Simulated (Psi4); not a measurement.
# HF/CBS (density fitting, extrapolation scf/aug-cc-pv[dt]z) run of AlH2Cl (SMILES [H][Al]([H])[Cl])

What is the vertical ionisation energy of AlH2Cl at HF/CBS (density fitting, extrapolation scf/aug-cc-pv[dt]z)? The job is set up through a Python script.

The calculation is run with Psi4 1.11.

## 1. The structure to begin with

AlH2Cl has 4 atoms, charge 0, and is taken as a singlet. SMILES: `[H][Al]([H])[Cl]`. The shape comes from GFN2-xTB, which is rough for such elements, and wasn't checked as a minimum.

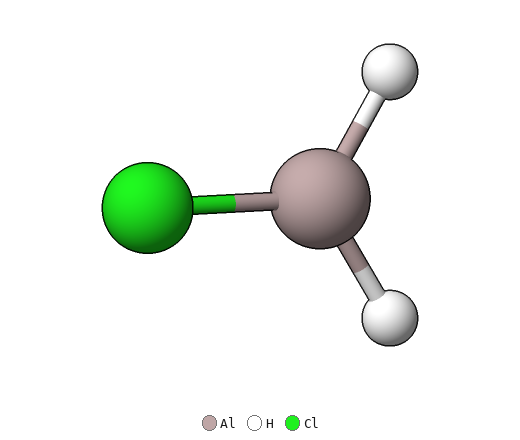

The structure, seen from a chosen angle (aluminium light grey, hydrogen white, chlorine green).

## 2. A single-point energy at HF/CBS (density fitting, extrapolation scf/aug-cc-pv[dt]z)

Contents of alclh2.xyz:

```xyz
4
AlClH2
Al     0.049780     0.082930    -0.002200
H      1.587020     0.109500     0.013310
H     -0.651090     1.451440    -0.019500
Cl    -0.985710    -1.643880     0.008400
```

Contents of calc.py:

```python
import psi4

psi4.set_memory(1600000000)
psi4.set_num_threads(1)
psi4.set_output_file('output.dat', False)

with open('alclh2.xyz') as f:
    atoms = ''.join(f.readlines()[2:])
molecule = psi4.geometry('0 1\n' + atoms + '')

psi4.set_options({
    'reference': 'rhf',
    'scf_type': 'df',
    'freeze_core': True,
})

e = psi4.energy("scf/aug-cc-pv[dt]z", molecule=molecule)
print('E =', round(e, 9))
for k, v in sorted(psi4.core.scalar_variables().items()):
    print(f'{k:45s} {v:18.10f}')
```

Run with:

```sh
$ python calc.py
```

output.dat:

```text
[...]
  Running in c1 symmetry.
[...]
  Nuclear repulsion =   73.011449274731433
[...]
  Multiplicity = 1
[...]
  Nalpha       = 16
  Nbeta        = 16
[...]
    Number of basis functions: 146
[...]
   @DF-RHF iter   1:  -702.65389214868048   -5.28512e-01   1.22117e-03 DIIS/ADIIS
[...]
   @DF-RHF iter   7:  -702.63939811819534   -1.41555e-08   2.20157e-07 DIIS
[...]
    Orbital Energies [Eh]
    ---------------------
    Doubly Occupied:
       1A   -104.824733     2A    -58.508593     3A    -10.555566
       4A     -8.022597     5A     -8.020318     6A     -8.020055
       7A     -4.925038     8A     -3.239515     9A     -3.239100
      10A     -3.236566    11A     -1.097268    12A     -0.599805
      13A     -0.500424    14A     -0.495406    15A     -0.483539
      16A     -0.427615
[...]
  @DF-RHF Final Energy:  -702.63939811819534
   => Energetics <=
    Nuclear Repulsion Energy =             73.0114492747314330
    One-Electron Energy =               -1118.9094322535806896
    Two-Electron Energy =                 343.2585848606539685
    Total Energy =                       -702.6393981181953450
[...]
 Multipole Moments:
 ------------------------------------------------------------------------------------
     Multipole            Electronic (a.u.)      Nuclear  (a.u.)        Total (a.u.)
 ------------------------------------------------------------------------------------
 L = 1.  Multiply by 2.5417464519 to convert [e a0] to [Debye]
 Dipole X            :         -1.6019896            1.7497338            0.1477442
 Dipole Y            :         -2.6720555            2.9182085            0.2461530
 Dipole Z            :          0.0056292           -0.0115667           -0.0059375
 Magnitude           :                                                    0.2871497
[...]
```

On the terminal:

```text
E = -702.676255506
CBS CORRELATION ENERGY                              0.0000000000
CBS NUMBER                                          2.0000000000
CBS REFERENCE ENERGY                             -702.6762555059
CBS TOTAL ENERGY                                 -702.6762555059
CURRENT CORRELATION ENERGY                          0.0000000000
CURRENT ENERGY                                   -702.6762555059
CURRENT REFERENCE ENERGY                         -702.6762555059
NUCLEAR REPULSION ENERGY                           73.0114492747
```

Run time: 5.1 s. Hardware: 1 thread of Intel Xeon Platinum 8375C at 2.90GHz (Ice Lake), shared host; peak memory 0.35 GiB.

## 3. The doublet cation at the same level

Contents of run.py:

```python
import psi4

psi4.set_memory(1600000000)
psi4.set_num_threads(1)
psi4.set_output_file('run.log', False)

geom = psi4.geometry("""
1 2
Al     0.09407057     0.15671499    -0.00415740
H      2.99903315     0.20692501     0.02515225
H     -1.23038178     2.74282409    -0.03684966
Cl    -1.86272194    -3.10648298     0.01587370
units au
""")

psi4.set_options({
    'reference': 'uhf',
    'scf_type': 'df',
    'freeze_core': True,
})

result, w = psi4.energy("scf/aug-cc-pv[dt]z", return_wfn=True)
print(f'scf/aug-cc-pv[dt]z energy: {result:.10f} Eh')
```

Run with:

```sh
$ python run.py
```

run.log:

```text
[...]
  Running in c1 symmetry.
[...]
  Nuclear repulsion =   73.011449266648029
[...]
  Multiplicity = 2
[...]
  Nalpha       = 16
  Nbeta        = 15
[...]
    Number of basis functions: 72
[...]
   @DF-UHF iter   1:  -702.19954696789318   -7.74281e-02   2.56847e-03 DIIS/ADIIS
[...]
   @DF-UHF iter  11:  -702.24556695039678   -6.23878e-08   5.98854e-07 DIIS
[...]
   @S^2 Observed:                8.212462447E-01
[...]
    Orbital Energies [Eh]
    ---------------------
    Alpha Occupied:
       1A   -105.045450     2A    -58.802641     3A    -10.773564
       4A     -8.240276     5A     -8.239510     6A     -8.237623
       7A     -5.215046     8A     -3.532714     9A     -3.528082
      10A     -3.527750    11A     -1.308946    12A     -0.925419
      13A     -0.839680    14A     -0.750950    15A     -0.689109
      16A     -0.686505
    Alpha Virtual:
      17A     -0.175710    18A     -0.114802    19A     -0.100356
      20A     -0.088310    21A     -0.077293    22A     -0.063953
      23A     -0.042001    24A     -0.041114    25A     -0.031341
[...]
  @DF-UHF Final Energy:  -702.24556695039678
   => Energetics <=
    Nuclear Repulsion Energy =             73.0114492666480288
    One-Electron Energy =               -1110.8874806527874171
    Two-Electron Energy =                 335.6304644357425673
    Total Energy =                       -702.2455669503967783
  UHF NO Occupations:
  HONO-2 :   14  A 1.9981207
  HONO-1 :   15  A 1.9658092
[...]
 Multipole Moments:
 ------------------------------------------------------------------------------------
     Multipole            Electronic (a.u.)      Nuclear  (a.u.)        Total (a.u.)
 ------------------------------------------------------------------------------------
 L = 1.  Multiply by 2.5417464519 to convert [e a0] to [Debye]
 Dipole X            :         -0.4027609            1.7497338            1.3469729
 Dipole Y            :         -0.6711611            2.9182085            2.2470474
 Dipole Z            :         -0.0031690           -0.0115667           -0.0147357
 Magnitude           :                                                    2.6198808
[...]
```

On the terminal:

```text
scf/aug-cc-pv[dt]z energy: -702.2822398661 Eh
```

It took 5.1 s on 1 thread of Intel Xeon Platinum 8375C at 2.90GHz (Ice Lake), shared host; peak memory 0.34 GiB.

## 4. Outcome

At HF/CBS (density fitting, extrapolation scf/aug-cc-pv[dt]z):

| quantity | value |
| --- | --- |
| singlet AlH2Cl: total energy | -702.67626 Eh |
| doublet cation: total energy | -702.28224 Eh |
| doublet cation: ⟨S²⟩ of the reference determinant | 0.821 |
| vertical ionisation energy (to the doublet cation) | 10.722 eV |

In words: Removing an electron at fixed nuclei costs 10.72 eV (1034 kJ/mol).
